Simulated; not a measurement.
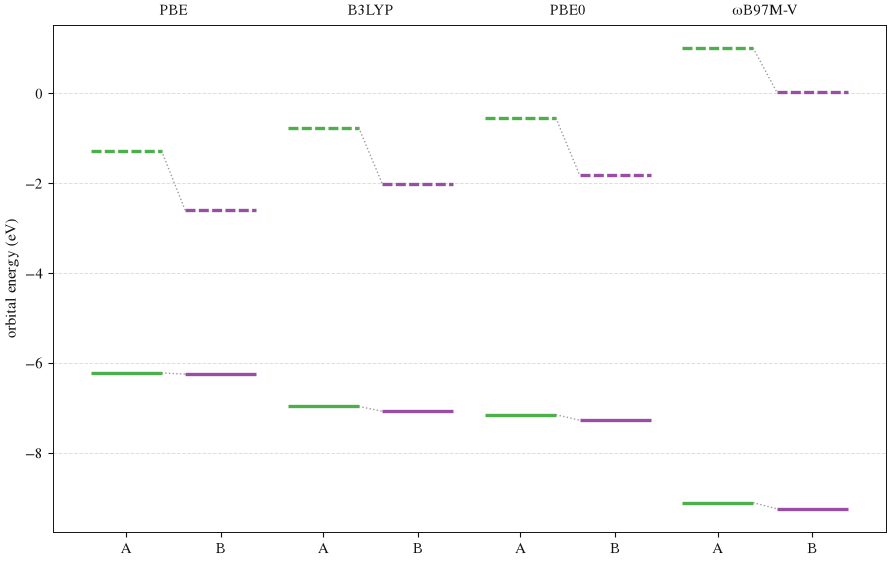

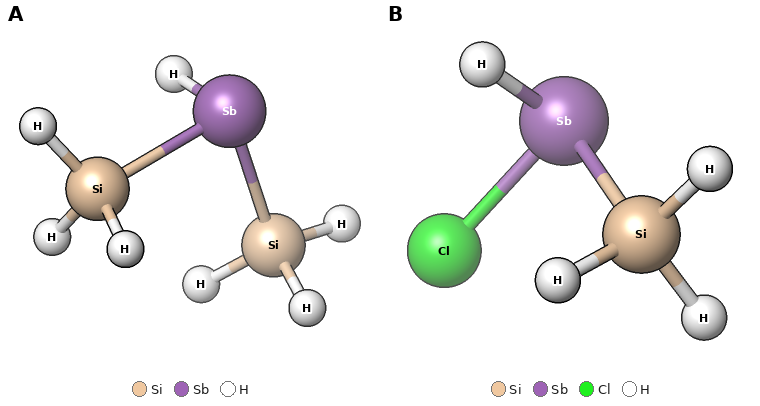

One change: A, Si₂SbH₇ (SMILES [SiH3][SbH][SiH3]), becomes B, SiSbH₄Cl (SMILES [SiH3][SbH][Cl]). SiH₃ on Sb is replaced by Cl. HOMO (solid) and LUMO (dashed) computed in def2-TZVPP at PBE0-D4/def2-TZVP geometries, both minima by their frequencies, gas phase. Empty levels above zero depend strongly on the basis.

What does the change do to HOMO and LUMO?

PBE: the HOMO falls by 0.03 eV, the LUMO falls by 1.32 eV, and the separation goes from 4.94 to 3.65 eV. B3LYP: the HOMO falls by 0.11 eV, the LUMO falls by 1.26 eV, and the separation goes from 6.20 to 5.06 eV. PBE0: the HOMO falls by 0.12 eV, the LUMO falls by 1.27 eV, and the separation goes from 6.60 to 5.46 eV. ωB97M-V: the HOMO falls by 0.14 eV, the LUMO falls by 0.98 eV, and the separation goes from 10.12 to 9.27 eV.

Do the functionals agree on the effect?

They agree on the direction for both levels; the HOMO shift lies between −0.14 and −0.03 eV and the LUMO shift between −1.32 and −0.98 eV, while the separations themselves differ by up to 5.6 eV between functionals.

Caveats: core potentials past krypton; spin-orbit coupling is left out, and with Sb it can shift these values.
